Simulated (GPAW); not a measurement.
# Property calculation of ZnBr (charge −2)

- system: ZnBr, charge −2, multiplicity 2
- method: PBE/dzp, UKS, scalar-relativistic datasets (GPAW 26.7.0)

Some settings of this run were made unusual or wrong on purpose. The geometry comes from this level: GFN2-xTB.

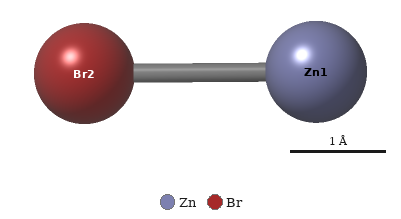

The structure (ball-and-stick view, seen on its broad side; atoms are numbered from 1 in the order of the input). Sticks mark near contacts. Bond lengths as drawn: Br–Zn 2.44 Å.

Input file (run.py)
```python
from ase.io.zmatrix import parse_zmatrix
from gpaw import GPAW

# Set up the molecule
zmat = """
Zn
Br 1 r2
"""
values = dict(r2=2.442813)
atoms = parse_zmatrix(zmat, defs=values)
atoms.center(vacuum=4.5)
atoms.set_initial_magnetic_moments([0.5, 0.5])

# DFT calculator
dft = GPAW(mode='lcao',
           basis='dzp',
           h=0.2,
           xc='PBE',
           charge=-2,
           occupations={'name': 'fermi-dirac', 'width': 0.02, 'fixmagmom': True},
           maxiter=57,
           symmetry='off',
           txt='-')
atoms.calc = dft

energy = atoms.get_potential_energy()
print(f'Energy = {energy:.5f} eV')
forces = atoms.get_forces()
print('Forces (eV/Ang)')
for symbol, f in zip(atoms.symbols, forces):
    print(f'{symbol:2} {f[0]:9.4f} {f[1]:9.4f} {f[2]:9.4f}')
```

Command:
```bash
python run.py > run.log
```

Log
```
__  _  _
 | _ |_)|_||  |
 |__||  | ||/\| - 26.7.0

units:  Angstrom and eV
cores:  1
OpenMP: False

Versions:
  Python: 3.12.14
  ASE:    3.29.0
  Numpy:  2.5.5
  Scipy:  1.18.1
  Libxc:  7.0.0

        _gpaw.cpython-312-aarch64-linux-gnu.so

Input parameters:
  mode=LCAO(),
  basis={'default': 'dzp'},
  charge=-2,
  h=0.2,
  maxiter=57,
  occupations=Occupations(name='fermi-dirac', width=0.02, fixmagmom=True),
  symmetry=Symmetry(point_group=False, time_reversal=False),
  xc=XC(name='PBE')
       .---------------------------.
      /|                           |
     / |                           |
    /  |                           |
   /   |                           |
  /    |                           |
 *     |                           |
 |     |                           |
 |     |                           |
 |     |       Zn    Br            |
 |     |                           |
 |     .---------------------------.
 |    /                           /
 |   /                           /
 |  /                           /
 | /                           /
 |/                           /
 *---------------------------*

Atoms  # Å, Bohr magnetons
|   | symbol |        x |        y |        z |    initial magnetic moments |
|---|--------|----------|----------|----------|-----------------------------|
| 0 |     Zn | 4.500000 | 4.500000 | 4.500000 | ( 0.0000,  0.0000,  0.5000) |
| 1 |     Br | 6.942813 | 4.500000 | 4.500000 | ( 0.0000,  0.0000,  0.5000) |

Unit cell  # Å
| periodic |         x |        y |        z |   lengths |    angles |
|----------|-----------|----------|----------|-----------|-----------|
|       no | 11.442813 | 0.000000 | 0.000000 | 11.442813 | 90.000000 |
|       no |  0.000000 | 9.000000 | 0.000000 |  9.000000 | 90.000000 |
|       no |  0.000000 | 0.000000 | 9.000000 |  9.000000 | 90.000000 |

Number of symmetries: 1
Symmetry operations  # r_c * U_cc + t_c -> r_c
|   | kind |            matrix            |
|---|------|------------------------------|
| 0 |  E   |  1, 0, 0,  0, 1, 0,  0, 0, 1 |

BZ-sampling:
  Number of BZ points: 1
  Number of IBZ points: 1

  Monkhorst-Pack size: [1, 1, 1]
  Monkhorst-Pack shift: [0, 0, 0]

K-points  # in reciprocal-cell coordinates
|   |                                coordinates |     weight |
|---|--------------------------------------------|------------|
| 0 | (  0.00000000,   0.00000000,   0.00000000) | 1.00000000 |

basis functions: 34
Spin-components: 2 (collinear spins)
Bands:           13
Projectors:      11
Spin-degeneracy: 1
Datatype:        <class 'float'>

  Storage: CPU
  Wave functions: 7_072 bytes (7_072 per core)

Parallelization:
  kpt:    1
  domain: 1
  band:   1

Density:
  Valence electrons: 19.0
  Components: 2
  Grid points: [56 44 44]
  Charge: -2.0  # |e|

Potential:
  Grid points: [56 44 44]

species:
  Zn:
    name:    Zinc
    Z:       30.0
    valence: 12
    core:    18
    charge:  0.0  # [|e|]
    file:    Zn.PBE.gz
    compensation charges:
      type: gauss
      rc: 0.37  # [Å]
      lmax: 2
    cutoffs:
      filter: 2.14  # [Å]
      core: 2.28  # [Å]
    projectors
    | kind |    occ | energy [eV] | rcut [Å] |
    |------|--------|-------------|----------|
    |   4s |  2.000 |      -5.977 |    1.286 |
    |   4p |  0.000 |      -1.117 |    1.270 |
    |   3d | 10.000 |     -10.142 |    1.180 |
    |    s |        |      21.234 |    1.286 |
    |    p |        |      26.095 |    1.270 |
    |    d |        |      17.070 |    1.180 |

    LCAO basis set for Zn:
      Name: dzp
      File: Zn.dzp.basis.gz
      Number of radial functions: 7
      Number of spherical harmonics: 21
        l=0, rc=8.1562 Bohr: 4s-sz confined orbital
        l=1, rc=12.4062 Bohr: 4p-sz confined orbital
        l=2, rc=4.3594 Bohr: 3d-sz confined orbital
        l=0, rc=4.7188 Bohr: 4s-dz split-valence wave
        l=1, rc=7.4844 Bohr: 4p-dz split-valence wave
        l=2, rc=2.8125 Bohr: 3d-dz split-valence wave
        l=1, rc=8.1562 Bohr: p-type Gaussian polarization
      Number of RI-basis functions 0

  Br:
    name:    Bromine
    Z:       35.0
    valence: 7
    core:    28
    charge:  0.0  # [|e|]
    file:    Br.PBE.gz
    compensation charges:
      type: gauss
      rc: 0.35  # [Å]
      lmax: 2
    cutoffs:
      filter: 1.98  # [Å]
      core: 2.38  # [Å]
    projectors
    | kind |    occ | energy [eV] | rcut [Å] |
    |------|--------|-------------|----------|
    |   4s |  2.000 |     -20.121 |    1.111 |
    |   4p |  5.000 |      -7.861 |    1.111 |
    |    s |        |       7.091 |    1.111 |
    |    p |        |      19.351 |    1.111 |
    |    d |        |       0.000 |    1.111 |

    LCAO basis set for Br:
      Name: dzp
      File: Br.dzp.basis.gz
      Number of radial functions: 5
      Number of spherical harmonics: 13
        l=0, rc=5.3594 Bohr: 4s-sz confined orbital
        l=1, rc=6.8125 Bohr: 4p-sz confined orbital
        l=0, rc=2.9375 Bohr: 4s-dz split-valence wave
        l=1, rc=3.8906 Bohr: 4p-dz split-valence wave
        l=2, rc=6.8125 Bohr: d-type Gaussian polarization
      Number of RI-basis functions 0

Reference energy: -119763.574382  # eV

eigensolver:
  <gpaw.new.lcao.eigensolver.LCAOEigensolver object at 0xfbe4589792e0>
density mixing:
  MSR1-Mixer
  Pratt-step length: 0.05
  Maximum mixing coefficient: 0.75
  Old densities: 10
  SVD Regularization: 0.005
  Good broyden scale: 1.0
  Trust region scale: 1.0
  Backstep threshold: 4.0
  History deletion threshold: 6.0
  Fourier metric: weight=20.0, sigma=0.015

occupation numbers:
  Fixed magnetic moment: 1.000
  Fermi-Dirac:
    width: 0.0200  # eV

FastPoissonSolver using
    Stencil: 6*3+1=19 point O(h^6) finite-difference Laplacian
    FFT axes: []
    FST axes: [np.int64(1), np.int64(2), np.int64(0)]

xc functional:
  name: PBE with 2 nearest neighbor stencil
interpolation: tri-quintic # 5. degree polynomial

       .---------------------------.
      /|                           |
     / |                           |
    /  |                           |
   /   |                           |
  /    |                           |
 *     |                           |
 |     |                           |
 |     |                           |
 |     |       Zn    Br            |
 |     |                           |
 |     .---------------------------.
 |    /                           /
 |   /                           /
 |  /                           /
 | /                           /
 |/                           /
 *---------------------------*

Atoms  # Å, Bohr magnetons
|   | symbol |        x |        y |        z |    initial magnetic moments |
|---|--------|----------|----------|----------|-----------------------------|
| 0 |     Zn | 4.500000 | 4.500000 | 4.500000 | ( 0.0000,  0.0000,  0.5000) |
| 1 |     Br | 6.942813 | 4.500000 | 4.500000 | ( 0.0000,  0.0000,  0.5000) |

Unit cell  # Å
| periodic |         x |        y |        z |   lengths |    angles |
|----------|-----------|----------|----------|-----------|-----------|
|       no | 11.442813 | 0.000000 | 0.000000 | 11.442813 | 90.000000 |
|       no |  0.000000 | 9.000000 | 0.000000 |  9.000000 | 90.000000 |
|       no |  0.000000 | 0.000000 | 9.000000 |  9.000000 | 90.000000 |

Number of symmetries: 1
Symmetry operations  # r_c * U_cc + t_c -> r_c
|   | kind |            matrix            |
|---|------|------------------------------|
| 0 |  E   |  1, 0, 0,  0, 1, 0,  0, 0, 1 |

BZ-sampling:
  Number of BZ points: 1
  Number of IBZ points: 1

  Monkhorst-Pack size: [1, 1, 1]
  Monkhorst-Pack shift: [0, 0, 0]

K-points  # in reciprocal-cell coordinates
|   |                                coordinates |     weight |
|---|--------------------------------------------|------------|
| 0 | (  0.00000000,   0.00000000,   0.00000000) | 1.00000000 |

basis functions: 34
Spin-components: 2 (collinear spins)
Bands:           13
Projectors:      11
Spin-degeneracy: 1
Datatype:        <class 'float'>

  Storage: CPU
  Wave functions: 7_072 bytes (7_072 per core)

Parallelization:
  kpt:    1
  domain: 1
  band:   1

Density:
  Valence electrons: 19.0
  Components: 2
  Grid points: [56 44 44]
  Charge: -2.0  # |e|

Potential:
  Grid points: [56 44 44]

species:
  Zn:
    name:    Zinc
    Z:       30.0
    valence: 12
    core:    18
    charge:  0.0  # [|e|]
    file:    Zn.PBE.gz
    compensation charges:
      type: gauss
      rc: 0.37  # [Å]
      lmax: 2
    cutoffs:
      filter: 2.14  # [Å]
      core: 2.28  # [Å]
    projectors
    | kind |    occ | energy [eV] | rcut [Å] |
    |------|--------|-------------|----------|
    |   4s |  2.000 |      -5.977 |    1.286 |
    |   4p |  0.000 |      -1.117 |    1.270 |
    |   3d | 10.000 |     -10.142 |    1.180 |
    |    s |        |      21.234 |    1.286 |
    |    p |        |      26.095 |    1.270 |
    |    d |        |      17.070 |    1.180 |

    LCAO basis set for Zn:
      Name: dzp
      File: Zn.dzp.basis.gz
      Number of radial functions: 7
      Number of spherical harmonics: 21
        l=0, rc=8.1562 Bohr: 4s-sz confined orbital
        l=1, rc=12.4062 Bohr: 4p-sz confined orbital
        l=2, rc=4.3594 Bohr: 3d-sz confined orbital
        l=0, rc=4.7188 Bohr: 4s-dz split-valence wave
        l=1, rc=7.4844 Bohr: 4p-dz split-valence wave
        l=2, rc=2.8125 Bohr: 3d-dz split-valence wave
        l=1, rc=8.1562 Bohr: p-type Gaussian polarization
      Number of RI-basis functions 0

  Br:
    name:    Bromine
    Z:       35.0
    valence: 7
    core:    28
    charge:  0.0  # [|e|]
    file:    Br.PBE.gz
    compensation charges:
      type: gauss
      rc: 0.35  # [Å]
      lmax: 2
    cutoffs:
      filter: 1.98  # [Å]
      core: 2.38  # [Å]
    projectors
    | kind |    occ | energy [eV] | rcut [Å] |
    |------|--------|-------------|----------|
    |   4s |  2.000 |     -20.121 |    1.111 |
    |   4p |  5.000 |      -7.861 |    1.111 |
    |    s |        |       7.091 |    1.111 |
    |    p |        |      19.351 |    1.111 |
    |    d |        |       0.000 |    1.111 |

    LCAO basis set for Br:
      Name: dzp
      File: Br.dzp.basis.gz
      Number of radial functions: 5
      Number of spherical harmonics: 13
        l=0, rc=5.3594 Bohr: 4s-sz confined orbital
        l=1, rc=6.8125 Bohr: 4p-sz confined orbital
        l=0, rc=2.9375 Bohr: 4s-dz split-valence wave
        l=1, rc=3.8906 Bohr: 4p-dz split-valence wave
        l=2, rc=6.8125 Bohr: d-type Gaussian polarization
      Number of RI-basis functions 0

Reference energy: -119763.574382  # eV

eigensolver:
  <gpaw.new.lcao.eigensolver.LCAOEigensolver object at 0xfbe45652e1e0>
density mixing:
  MSR1-Mixer
  Pratt-step length: 0.05
  Maximum mixing coefficient: 0.75
  Old densities: 10
  SVD Regularization: 0.005
  Good broyden scale: 1.0
  Trust region scale: 1.0
  Backstep threshold: 4.0
  History deletion threshold: 6.0
  Fourier metric: weight=20.0, sigma=0.015

occupation numbers:
  Fixed magnetic moment: 1.000
  Fermi-Dirac:
    width: 0.0200  # eV

FastPoissonSolver using
    Stencil: 6*3+1=19 point O(h^6) finite-difference Laplacian
    FFT axes: []
    FST axes: [np.int64(1), np.int64(2), np.int64(0)]

xc functional:
  name: PBE with 2 nearest neighbor stencil
interpolation: tri-quintic # 5. degree polynomial

Initialization done in: 2.853 s

convergence criteria:
- Maximum [total energy] change in last 3 cyles: 0.0005 eV / valence electron
- Maximum integral of absolute [dens]ity change: 0.0001 electrons / valence electron
- Maximum integral of absolute [eigenst]ate change: 4e-08 eV^2 / valence electron
maximum number of iterations: 57

SCF iterations
|iter     |     time |      energy | eigst |  dens |  magmom |
|---------|----------|-------------|-------|-------|---------|
|iter:   1| 00:00:03 |   -5.410675 |      c|       |  +0.7699|
|iter:   2| 00:00:04 |   -1.533257 |      c| -0.38 |  +0.7814|
|iter:   3| 00:00:04 |    2.531751 |      c| -0.53 |  +0.8356|
|iter:   4| 00:00:05 |    3.184293 |      c| -0.89 |  +0.8968|
|iter:   5| 00:00:05 |    3.259929 |      c| -1.25 |  +0.9416|
|iter:   6| 00:00:06 |    3.259045 |      c| -1.56 |  +0.9751|
|iter:   7| 00:00:06 |    3.256812c|      c| -1.95 |  +0.9936|
|iter:   8| 00:00:07 |    3.256279c|      c| -2.67 |  +0.9952|
|iter:   9| 00:00:07 |    3.256128c|      c| -3.07 |  +0.9955|
|iter:  10| 00:00:08 |    3.256094c|      c| -3.41 |  +0.9954|
|iter:  11| 00:00:08 |    3.256089c|      c| -3.71 |  +0.9952|
|iter:  12| 00:00:09 |    3.256092c|      c| -4.13c|  +0.9952|

Converged in 12 steps
SCF loop duration: 5.753 s (0.479 s/step)
Energy contributions relative to reference atoms: (reference = -119763.574382)

Energy contributions:
  Kinetic:          22.641786
  Coulomb:          -5.529408
  Zero:              0.140282
  External:          0.000000
  Xc:              -13.982705
  Entropy:          -0.027726
  Spinorbit:         0.000000
  ----------------------------
  Free energy:       3.242229
  Extrapolated:      3.256092

dipole moment: (-9.745115, -9.000000, -9.000000)  # |e|*Ang

Total magnetic moment: (0.000000, 0.000000, 0.995155)

Local magnetic moments
|        x |        y |        z |
|----------|----------|----------|
| 0.000000 | 0.000000 | 0.026752 |  # Zn   0
| 0.000000 | 0.000000 | 0.032175 |  # Br   1

Fermi levels: 7.376, 7.410
Eigenvalues  # (at kpt = [0.000, 0.000, 0.000])
| band index |      eig [eV] | occ [0-1] |      eig [eV] | occ [0-1] |
|------------|---------------|-----------|---------------|-----------|
|          0 |        -8.418 |     1.000 |        -8.380 |     1.000 |
|        ... |               |           |               |           |
|          3 |         1.358 |     1.000 |         1.364 |     1.000 |
|          4 |         1.422 |     1.000 |         1.436 |     1.000 |
|          5 |         1.423 |     1.000 |         1.436 |     1.000 |
|          6 |         2.520 |     1.000 |         2.585 |     1.000 |
|          7 |         3.492 |     1.000 |         3.548 |     1.000 |
|          8 |         3.492 |     1.000 |         3.548 |     1.000 |
|          9 |         5.766 |     1.000 |         5.951 |     1.000 |
|         10 |         7.376 |     0.500 |         7.897 |     0.000 |
|         11 |         7.376 |     0.500 |         7.897 |     0.000 |
|         12 |         8.529 |     0.000 |         8.696 |     0.000 |

Gap: 0.000 eV
Transition (v -> c):
  (s=0, k=0, n=10, [0.00, 0.00, 0.00]) -> (s=0, k=0, n=11, [0.00, 0.00, 0.00])
No difference between direct/indirect transitions
vacuum-level: 0.000  # V
Energy = 3.25609 eV

Forces  # eV/Ang
|        x |        y |       z |
|----------|----------|---------|
| -1.67060 | -0.00000 | 0.00000 |  # Zn   0
|  1.41432 | -0.00000 | 0.00000 |  # Br   1

Force computation time: 0.148  # s
Forces (eV/Ang)
Zn   -1.6706   -0.0000    0.0000
Br    1.4143   -0.0000    0.0000
```

Outcome

- outcome: converged
- energy relative to the program's reference atoms: 3.2561 eV
- basis functions: 34
- largest force: 1.671 eV/Å
- hardware: 1 thread of Arm Neoverse V1, 24 GiB of memory available, shared host
- wall time: 9.4 s
- peak memory: 0.48 GiB

Diagnosis

Some settings of this run were drawn to be unusual or wrong (charge set to -2). It converged; results that depend on the unusual settings are not reference values. Further notes kept with the run: fractional occupations; highest occupied level above vacuum.
